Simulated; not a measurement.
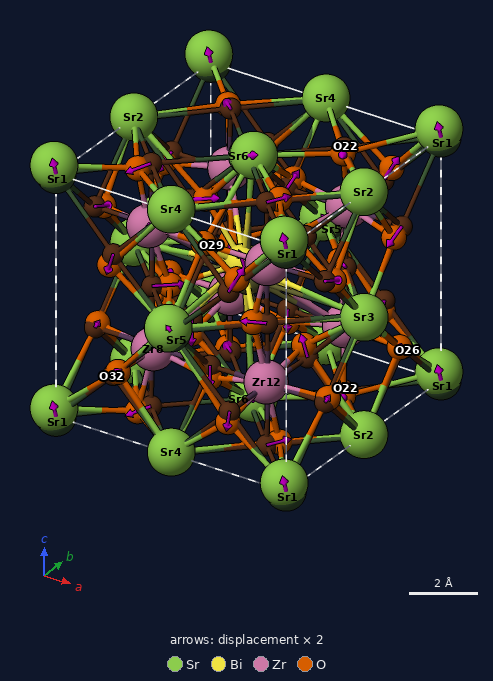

This is a relaxation of a defect cell of composition Sr$_{6}$BiZr$_{8}$O$_{24}$. The starting structure is drawn faded, the final one solid; purple arrows show the displacements, 2 times their true length.

The picture is a ball-and-stick view of the cell of the calculation, seen from a free direction.

Method: DFT, PBEsol, PAW, plane waves. Set-up: plane-wave cutoff 420 eV; k-point mesh 1 × 1 × 1; mesh shifted by (0.25, 0.25, 0.25); collinear spin; atoms relaxed in a fixed cell; force threshold 0.03 eV/Å; at most 80 steps.

> What did the optimiser do to the structure, and how much energy did it gain?

The largest moves, 0.56 Å, are those of O atoms. Largest moves by element: O 0.56 Å, Bi 0.49 Å, Sr 0.28 Å, Zr 0.11 Å. The lattice vectors keep their values. Among the contacts that change: O–Sr 2.906 → 3.601 Å, Bi–O 2.907 → 2.236 Å, Bi–O 2.910 → 2.263 Å, Bi–O 2.923 → 2.292 Å. Among the angles between lasting bonds that change: Zr–O–Zr 178.7° → 147.0°, Zr–O–Zr 179.3° → 148.7°, Zr–O–Zr 177.3° → 148.2°. After 15 accepted moves (16 points after the start) the energy has fallen by 3.683 eV per cell of the calculation. Largest force component: 1.3 eV/Å at the start, 0.025 eV/Å at the end. The line search rejected the trial step at point 12 of the run, counted from 0.

Limits of the set-up: the periodic images lie only 8.3 Å apart, so the values are limited by the cell's size.

Run time: the PBEsol relaxation behind this (39 atoms in its input) needed 2.6 min of wall time on 8 threads of Intel Xeon Platinum 8488C. Command: `dft run in.yaml --threads 8 --pin off --max-ram 13300MiB --runs-dir r --events-out ev --progress --plain`. The host was shared, so the time is rough. The program was a development build.
